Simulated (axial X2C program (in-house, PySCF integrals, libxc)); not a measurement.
Run report: SgCa, relativistic diatomic calculation

SgCa, single determinant with Ω = 3. The distance is the PBE0 minimum at charge 0. Computed at this level: expectation values, HF and Kohn-Sham, two-component X2C with atomic mean-field Coulomb and Gaunt terms, Sg dyall-cv3z, Ca dyall-cv3z (cores contracted) (axial X2C program (in-house, PySCF integrals, libxc)).

**Input**
```
{"zs": [106, 20], "q": 0, "bas": ["dyall-cv3z", "dyall-cv3z"], "r0": 3.14, "levels": ["PBE0", "HF", "PBE", "PBE50", "BP86"], "nst": 2}
```

The line is the task of a batch: nuclear charges, charge, bases, the levels to run, a first guess of the distance and further settings. This report covers the levels named above. The log is that of the reference distance, started from orbitals converged before.

Hardware: 1 thread of Arm Neoverse N1, 16 GiB of memory available, shared host.

The run was one of a batch that the task file lists, launched with:
```bash
python <driver script> task.json out
```

**The program's output**
```
two-component X2C + atomic mean field  PBE0
basis functions 327  fitting functions 1283  grid points 5802
iter        total energy     max residual
   1     -41346.993150337     1.63e-05
   2     -41346.993150327     3.78e-05
   3     -41346.993150367     5.64e-06
   4     -41346.993150371     4.30e-06
   5     -41346.993150374     3.06e-06
   6     -41346.993150375     4.60e-07
converged
one-electron -56522.64390861  Coulomb 15514.39582951  exact exchange -166.50048732  xc functional -512.84623963  nuclear repulsion 391.70938797  atomic mean-field constant -51.10773229
```

**Expectation values by level of theory**

| quantity | PBE0 | HF | PBE | PBE50 | BP86 |
| --- | --- | --- | --- | --- | --- |
| effective field for an electron dipole moment (GV/cm) | −111 | 41.0 | −108 | −122 | −104 |
| field gradient at the first nucleus (a.u.) | 1.52 | 6.05 | 0.429 | 2.57 | 0.552 |
| field gradient at the second nucleus (a.u.) | −0.417 | −0.604 | −0.374 | −0.463 | −0.369 |
| A∥/gI, first nucleus (MHz) | 1600 | 1720 | 1340 | 1810 | 1300 |
| A∥/gI, second nucleus (MHz) | 178 | 170 | 184 | 171 | 198 |

Each column comes from one determinant with 2 or more unpaired spinors, which can mix states, in a basis with contracted cores. The levels disagree widely: the effective field runs from −122 to 41.0 GV/cm and the field gradient at the first nucleus runs from 0.429 to 6.05 a.u. They may not all have settled in the same state, and these values aren't reliable properties of the molecule.

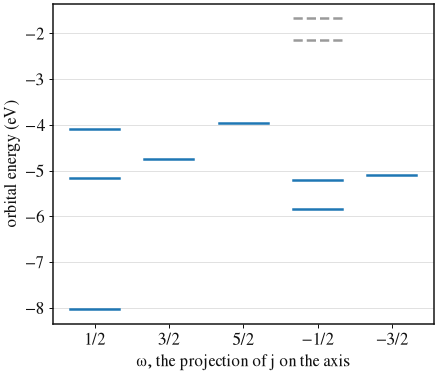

Fig. 1: Orbital energies (PBE0) near the frontier at 2.86 Å, filled (solid) and empty (dashed). The highest filled spinor (5/2; 97 % Sg d, 2 % Ca d) lies at −3.97 eV, the lowest empty one (−1/2; 40 % Ca s, 33 % Sg p) at −2.14 eV.

**Summary**

```
   quantity                                            value
    outcome  converged; the levels of theory disagree widely
  wall time                                             20 s
peak memory                                         0.79 GiB
```
